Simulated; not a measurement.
# Band extrema and thermoelectric coefficients of CdTe

Wanted: the gap, valleys, effective masses and constant-relaxation-time transport of CdTe.

Calculated with an electronic-structure code; DFT r2SCAN, scalar-relativistic, plane waves, PAW; PAW set soft_1.

### Step 1. The starting structure

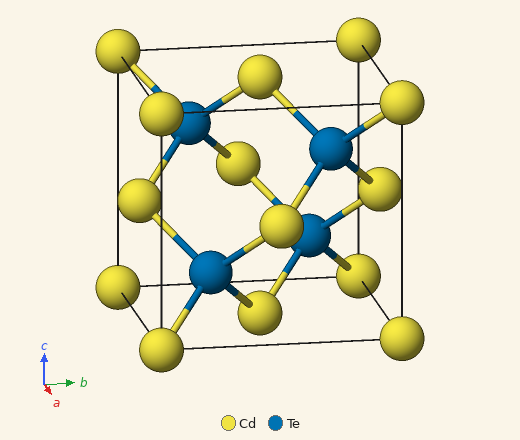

Start, viewed slightly off an axis; cadmium yellow, tellurium blue. This picture shows the conventional cell, with its axes. Bonds to atoms that aren't drawn are left out. Some periodic images of atoms are drawn too.

As a file:

```cif
data_structure
_symmetry_space_group_name_H-M 'P 1'
_symmetry_Int_Tables_number 1
_cell_length_a 4.5835
_cell_length_b 4.5835
_cell_length_c 4.5835
_cell_angle_alpha 60.000
_cell_angle_beta 60.000
_cell_angle_gamma 60.000
_cell_volume 68.09
loop_
_atom_site_label
_atom_site_type_symbol
_atom_site_fract_x
_atom_site_fract_y
_atom_site_fract_z
_atom_site_occupancy
Cd1 Cd 0.00000 0.00000 0.00000 1
Te2 Te 0.25000 0.25000 0.25000 1
```

### Step 2. A first look on a coarse mesh

A coarse mesh with broad smearing shows cheaply whether there is a gap and how far the cell is from rest. The later settings follow from it.

Input file input.yaml:

```yaml
crystal:
  lattice:
    - [0.0, 3.241, 3.241]
    - [3.241, 0.0, 3.241]
    - [3.241, 3.241, 0.0]
  atoms:
    - { symbol: Cd, position: [0.0, 0.0, 0.0] }
    - { symbol: Te, position: [0.25, 0.25, 0.25] }
kpoints:
  mp_grid: { grid: [6, 6, 6] }
hamiltonian:
  xc: r2scan
  pseudopotentials: { kind: paw, paw: { folder: soft_1 } }
scf:
  occupations: { method: gaussian, width: 0.1 }
output:
  forces: true
  stress: true
  eigenvalues: true
```

Launch:

```bash
dft run input.yaml --threads 4 --pin off --max-ram 9216MiB --backend cpu --events-out ev --progress --plain --runs-dir out
```

Numbers of over 12 decimals in the logs are rounded to 6 here.

Output:

```text
Engine: dft, x86_64-unknown-linux-gnu
Pseudopotentials: kind: paw
Pseudopotential: Cd, paw, valence charge 20, recommended cutoff 500 eV (meta_gga), soft_1/Cd.paw
Pseudopotential: Te, paw, valence charge 16, recommended cutoff 500 eV (meta_gga), soft_1/Te.paw
Functional definition: r2SCAN
  parameter k0 = 0.174
  parameter k1 = 0.065
  parameter a1 = 4.9479
  exchange = r2scan_x(k0 = k0, k1 = k1, a1 = a1)
  correlation = r2scan_c
Crystal: 2 atoms, lattice volume = 68.087 Å³
Basis set: ecut = 500 eV, 1759 PW (Γ), exchange–correlation on 144×144×144 points (64 copies of the dense FFT grid, shifted against one another)
Bands: 22, of which v1, the nominal top of the filled ones, is band 18 counted from 1 (17 counted from 0)
Symmetry: 24 space group operations
Space group: F-43m (ITA 216), of the structure as read, at distance tolerance 4.1e-5 Å
k-points: 16 of 216 (time reversal used)
Non-local potential: Cd, projectors of the file, l = 0: 3, l = 1: 2, l = 2: 2, l = 3: 1
Non-local potential: Te, projectors of the file, l = 0: 2, l = 1: 2, l = 2: 2, l = 3: 1
PAW form: soft (Blöchl's): semilocal exchange-correlation on the pseudo side does not see the compensation charge
PAW frozen core: Cd, regenerated for the run's functional (the file was generated under x = pbe(κ = 0.804, μ = 0.219515), c = pbe(β = 0.066725))
PAW frozen core: Te, regenerated for the run's functional (the file was generated under x = pbe(κ = 0.804, μ = 0.219515), c = pbe(β = 0.066725))
PAW one-centre angular grid: Cd, 590 points (default); XC on 160 Gauss nodes
PAW one-centre angular grid: Te, 590 points (default); XC on 160 Gauss nodes
Initial density: superposition of atomic densities (chi_scale 0.1, normalization cell, long waves kept (reshape's long-wave potential 0.00 eV rms))
Initial wavefunctions: pseudopotential atomic-orbital guess
Functional: x = r2scan, c = r2scan; τ floored in thin density (d = 2e-4 eV/Å³)
iter 1 solved again at ethr=6.61e-4 eV; its pass at ethr=3.10e-3 eV (dr2=2.38e-1 eV) is discarded
SCF iter   1: F=—  HF=-15264.194259 eV  |F-HF|=—  |Δ(HF+E_count)|=         —  Δρ=2.31e-2  dr2=2.39e-1  dr2_τ=7.60e-3  ethr=6.61e-4  ⟨swp⟩=1.1  Hψ=2224  notcnv=0
preconditioner: auto → none  [insulator: Δε(μ)=1.019 eV  Ē_g=12.249 eV  σ=0.100 eV  W_gap=1.00  n_scr=14 (ndim 8)  ℏωp=19.1 eV  f_vac=0.156  D(μ)=0.00/eV (n_scr^D=0)  ε∞_Penn≈3.4]
SCF iter   2: F=—  HF=-15264.247101 eV  |F-HF|=—  |Δ(HF+E_count)|=   5.28e-2  Δρ=1.01e-2  dr2=4.81e-2  dr2_τ=4.32e-3  ethr=6.61e-4  ⟨swp⟩=4.0  Hψ=762  notcnv=0
SCF iter   3: F=—  HF=-15264.267101 eV  |F-HF|=—  |Δ(HF+E_count)|=   2.00e-2  Δρ=4.97e-3  dr2=9.30e-3  dr2_τ=4.34e-4  ethr=1.34e-4  ⟨swp⟩=2.0  Hψ=629  notcnv=0
SCF iter   4: F=—  HF=-15264.271085 eV  |F-HF|=—  |Δ(HF+E_count)|=   3.98e-3  Δρ=5.94e-4  dr2=9.15e-5  dr2_τ=9.41e-6  ethr=2.58e-5  ⟨swp⟩=2.6  Hψ=697  notcnv=0
SCF iter   5: F=—  HF=-15264.271142 eV  |F-HF|=—  |Δ(HF+E_count)|=   5.71e-5  Δρ=1.33e-4  dr2=8.78e-6  dr2_τ=1.79e-7  ethr=2.54e-7  ⟨swp⟩=2.0  Hψ=537  notcnv=0
SCF iter   6: F=—  HF=-15264.271141 eV  |F-HF|=—  |Δ(HF+E_count)|=   8.44e-7  Δρ=2.79e-5  dr2=1.90e-7  dr2_τ=1.93e-8  ethr=2.44e-8  ⟨swp⟩=2.0  Hψ=580  notcnv=0
SCF iter   7: F=-15264.271142 eV  HF=-15264.271142 eV  |F-HF|=2.38e-9  |Δ(HF+E_count)|=   1.87e-7  Δρ=5.09e-6  dr2=9.33e-9  dr2_τ=7.74e-10  ethr=2.78e-10  ⟨swp⟩=8.6  Hψ=1760  notcnv=0
SCF 1 converged in 7 iterations: F = -15264.271142 eV  dr2 = 9.33e-9
  greatest PAW one-centre occupation: 1.002 electrons in one spin orbital (limit 2), on the Cd atom at site 0 (counted from 0), in its partial waves of l = 0
SCF converged after 7 iterations
Free energy (F): -15264.271142 eV
Harris-Foulkes:  -15264.271142 eV  (|F-HF|=2.38e-9)
Internal energy: -15264.271142 eV  (E = F + TS)
E sigma→0 (E₀):  -15264.271142 eV
Fermi energy:    7.839385 eV
--- Per-component energies (eV) ---
  E_band       = -827.324765
  E_kinetic    = 612.786239
  E_local      = -5813.224916  (includes V_loc(G=0)·N_el)
  E_nonlocal   = 188.069067
  E_hartree    = 2739.901505
  E_xc         = -261.261529
  E_vxc        = -324.657801  (∫ρ·V_xc dr)
  E_paw        = -8819.444407  (= ΣΔE_a)
  E_vpaw       = -991.486740  (= ΣTr[D̂ρ^β])
  E_aug_tail   = 0.000034  (compensation charges beyond the density's cutoff)
  E_vtau       = 21.391470  (kinetic-family band-sum trace: ∫τ·v_τ [+ j·A + Jᵃ·Aᵃ] dr)
  E_ewald      = -3910.817245
  E_core_change = -0.279891  (= ΣΔE_core)
  E_smearing   = -0.000000  (= −TS)
  E_closure    = 0.000000  (closes the sum)
  Σ components = -15264.271142   (vs F -15264.271142, Δ=0.00e0)
--- Forces (eV/Å), atoms counted from 1 ---
  atom   1  Cd     0.00000000     0.00000000    -0.00000000
  atom   2  Te    -0.00000000     0.00000000     0.00000000
  max |Σ_I F_I| component: 3.70e-17 eV/Å
--- Stress (GPa, compression-positive) ---
        1.555115      -0.000000      -0.000000
        0.000000       1.555115       0.000000
       -0.000000       0.000000       1.555115
  P = ⅓ Tr σ = 1.5551 GPa (15.551 kbar)
--- Band table (eV; the first three rows and the last of 16) ---
  k-point 0: bands = [... 14 lower, -1.1029, 7.1990, 7.1990, 7.1990, 8.4713, 12.2456, 12.2456, 12.2456]
  k-point 1: bands = [... 14 lower, -1.1039, 5.5200, 6.9690, 6.9690, 9.4899, 12.3342, 12.5910, 12.5910]
  k-point 2: bands = [... 14 lower, -0.9908, 3.5954, 6.5802, 6.5802, 9.5553, 12.8595, 12.8595, 13.8816]
  k-point 15: bands = [... 14 lower, -0.5085, 2.9529, 4.9332, 5.0372, 11.2858, 11.2943, 14.4029, 14.6567]
```

The job ended after 4.2 s (4 threads of Intel Xeon at 2.50GHz (Skylake/Cascade Lake), shared host; peak memory 0.56 GiB).

Reading the cycles: dr2 is the Hartree energy of the density residual (eV), the measure of convergence; HF is the Harris–Foulkes estimate of the energy, which meets the free energy F at convergence.

Numbers from this step:

```
free energy                         : -15264.2711 eV
pressure                            : 1.555 GPa
energy per atom                     : -7632.1356 eV
volume per atom                     : 34.04 Å³/atom
VBM k                               : 0, 0, 0
CBM k                               : 0, 0, 0
gap on the ground-state mesh        : 1.272 eV
direct gap on the ground-state mesh : 1.272 eV
```

The cell starts compressed (1.6 GPa), and the mesh shows a gap of 1.27 eV.

### Step 3. Relaxation

Band edges move by tens of meV for each per cent of volume, so cell and ions are relaxed before anything is read from the bands.

input.yaml, as its differences from that of step 2:

```diff
@@ -14,3 +14,3 @@
 scf:
-  occupations: { method: gaussian, width: 0.1 }
+  occupations: { method: gaussian, width: 0.02 }
 output:
@@ -19 +19,6 @@
   eigenvalues: true
+relax:
+  adjacent_minimum: "off"
+  f_tol: 0.005
+  max_steps: 80
+  cell: { stress_tol: 0.05 }
```

Output:

```text
[...]
Crystal: 2 atoms, lattice volume = 68.087 Å³
Basis set: ecut = 500 eV, 1759 PW (Γ), exchange–correlation on 144×144×144 points (64 copies of the dense FFT grid, shifted against one another)
Bands: 22, of which v1, the nominal top of the filled ones, is band 18 counted from 1 (17 counted from 0)
Symmetry: 24 space group operations
[...]
k-points: 16 of 216 (time reversal used)
[...]
SCF iter   7: F=-15264.271142 eV  HF=-15264.271142 eV  |F-HF|=6.34e-9  |Δ(HF+E_count)|=   1.75e-7  Δρ=5.49e-6  dr2=8.98e-9  dr2_τ=2.60e-9  ethr=2.78e-10  ⟨swp⟩=7.5  Hψ=1715  notcnv=0
SCF 1 converged in 7 iterations: F = -15264.271142 eV  dr2 = 8.98e-9
[...]
relax step   1: F+E_penalty+E_count = -15264.27114165 eV  Δ(F+E_penalty+E_count) = +0.000e0 eV  max|allowed force component| = 1.573e-16 eV/Å  Δτ_max = 0.0000 Å  P = +1.555 GPa  Ω = 68.087 Å³  (7 SCF iters, dr2 threshold 1.00e-7 eV, accepted)
Crystal: 2 atoms, lattice volume = 71.917 Å³
Basis set: ecut = 500 eV, 1837 PW (Γ), exchange–correlation on 144×144×144 points (64 copies of the dense FFT grid, shifted against one another)
[...]
SCF iter   8: F=-15264.278330 eV  HF=-15264.278330 eV  |F-HF|=1.29e-9  |Δ(HF+E_count)|=   3.50e-8  Δρ=1.81e-6  dr2=1.82e-9  dr2_τ=1.63e-11  ethr=5.56e-10  ⟨swp⟩=5.2  Hψ=1283  notcnv=0
SCF 2 converged in 8 iterations: F = -15264.278330 eV  dr2 = 1.82e-9
relax step   2: F+E_penalty+E_count = -15264.27833029 eV  Δ(F+E_penalty+E_count) = -7.189e-3 eV  max|allowed force component| = 7.286e-17 eV/Å  Δτ_max = 0.0000 Å  P = -0.744 GPa  Ω = 71.917 Å³  energy of the carried Pulay correction = -1.107e-3 eV  (8 SCF iters, dr2 threshold 2.00e-7 eV, accepted)
Crystal: 2 atoms, lattice volume = 70.631 Å³
Basis set: ecut = 500 eV, 1807 PW (Γ), exchange–correlation on 144×144×144 points (64 copies of the dense FFT grid, shifted against one another)
[...]
SCF iter   6: F=-15264.281926 eV  HF=-15264.281926 eV  |F-HF|=6.59e-8  |Δ(HF+E_count)|=   1.73e-7  Δρ=1.31e-5  dr2=1.36e-7  dr2_τ=5.53e-10  ethr=5.56e-10  ⟨swp⟩=3.0  Hψ=1325  notcnv=0
SCF 3 converged in 6 iterations: F = -15264.281926 eV  dr2 = 1.36e-7
relax step   3: F+E_penalty+E_count = -15264.28192623 eV  Δ(F+E_penalty+E_count) = -3.596e-3 eV  max|allowed force component| = 6.592e-17 eV/Å  Δτ_max = 0.0000 Å  P = -0.049 GPa  Ω = 70.631 Å³  energy of the carried Pulay correction = -7.422e-4 eV  (6 SCF iters, dr2 threshold 2.00e-7 eV, accepted)
[...]
SCF iter   6: F=-15264.282683 eV  HF=-15264.282683 eV  |F-HF|=1.02e-10  |Δ(HF+E_count)|=  5.37e-10  Δρ=1.70e-7  dr2=2.81e-12  dr2_τ=6.70e-12  ethr=1.00e-12  ⟨swp⟩=7.8  Hψ=1804  notcnv=0
SCF 4 converged in 6 iterations: F = -15264.282683 eV  dr2 = 2.81e-12
relax step   4: F+E_penalty+E_count = -15264.28268260 eV  Δ(F+E_penalty+E_count) = -7.564e-4 eV  max|allowed force component| = 7.286e-17 eV/Å  Δτ_max = 0.0000 Å  P = -0.046 GPa  Ω = 70.631 Å³  stress off target by 4.57e-2 GPa  SCF on the basis re-selected at this cell (its energy is not comparable with the rows above)  (6 SCF iters)
basis re-selected at this cell: Δ(F+E_penalty+E_count) = -7.564e-4 eV, ΔP = +0.004 GPa vs the last step (what re-selecting the basis moved, of the pressure what is left beyond the Pulay correction that the steps carried, after the strain that the cell walked since its last selection, with what the two solves' SCF thresholds leave and, on support functions, any second-order correction that the steps lacked; it is no m [...]
SCF converged after 6 iterations
Free energy (F): -15264.282683 eV
[...]
Internal energy: -15264.282683 eV  (E = F + TS)
E sigma→0 (E₀):  -15264.282683 eV
Fermi energy:    7.265437 eV
[...]
--- Stress (GPa, compression-positive) ---
       -0.045671      -0.000000      -0.000000
       -0.000000      -0.045671       0.000000
       -0.000000       0.000000      -0.045671
  P = ⅓ Tr σ = -0.0457 GPa (-0.457 kbar)
--- Band table (eV; the first three rows and the last of 16) ---
  k-point 0: bands = [... 14 lower, -1.5250, 6.6884, 6.6884, 6.6884, 7.8421, 11.7587, 11.7587, 11.7587]
  k-point 1: bands = [... 14 lower, -1.5259, 5.0604, 6.4755, 6.4755, 8.8782, 11.8022, 12.0878, 12.0878]
  k-point 2: bands = [... 14 lower, -1.4112, 3.2352, 6.1129, 6.1129, 8.9916, 12.3540, 12.3540, 13.2645]
  k-point 15: bands = [... 14 lower, -0.9811, 2.6225, 4.5633, 4.6739, 10.7051, 10.8137, 13.8135, 14.0818]
--- Relaxed structure (3 steps of the walk, 3 accepted, 1 SCFs on fresh bases) ---
  F+E_penalty+E_count = -15264.28268260 eV   max|allowed force component| = 7.286e-17 eV/Å   (the final SCF, on the basis selected at the relaxed cell)
  cell:  # Å, volume = 70.6312 Å³
    - [0, 3.280869, 3.280869]
    - [3.280869, 0, 3.280869]
    - [3.280869, 3.280869, 0]
  atoms:
    - { symbol: Cd, position: [0, 0, 0] }
    - { symbol: Te, position: [0.250000, 0.250000, 0.250000] }
```

It took 21 s on 4 threads; peak memory 0.59 GiB.

The steps of the relaxation:

```tsv
step	energy less that of the first step (eV)	largest force component (eV/Å)	pressure (GPa)	volume (Å³)
1	0.0000	0.0000	1.56	68.09
2	-0.0072	0.0000	-0.74	71.92
3	-0.0108	0.0000	-0.05	70.63
4*	-0.0115	0.0000	-0.05	70.63
```

Relaxation steps marked * repeat the geometry before them on a plane-wave basis chosen anew for their cell, so energy and pressure can jump there.

The run keeps the 24 symmetry operations that it works with, so distortions that break them were not tested.

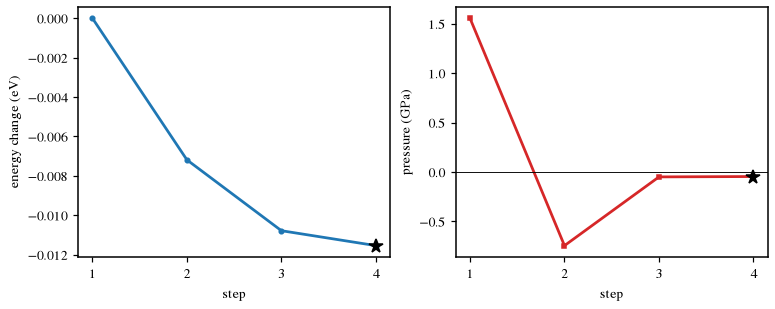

Energy and pressure along the relaxation. Stars mark steps on a basis chosen anew.

```tsv
conventional cell, symmetrised	before	after	change
a (Å)	6.482	6.562	+1.2 %
b (Å)	6.482	6.562	+1.2 %
c (Å)	6.482	6.562	+1.2 %
volume (Å³/atom)	34.04	35.32	+3.7 %
```

Final coordinates:

```
Cd Te
1.0
     0.00000    3.28087    3.28087
     3.28087    0.00000    3.28087
     3.28087    3.28087    0.00000
Cd Te
1 1
Cartesian
  0.0000 0.0000 0.0000
  1.6404 1.6404 1.6404
```

Numbers from this step:

```yaml
free_energy: -15264.2827 eV
pressure: -0.04567 GPa
energy_per_atom: -7632.1413 eV
volume_per_atom: 35.32 Å³/atom
gap_on_the_ground_state_mesh: 1.154 eV
direct_gap_on_the_ground_state_mesh: 1.154 eV
```

The relaxation ends with a pressure of -0.05 GPa.

[end of part 1 of 3]

[Launcher and loader lines and one remark on files are left out of these logs.]

[Logs are printed without paths, hosts, clocks, repeated set-up lines and the standing remarks that a program may print on its own settings, such as how far it seeks lower states.]

[Hosts, paths, dates, database ids (printed as entryN), source tags and the programs' standing remarks are cut or masked in the printed files.]
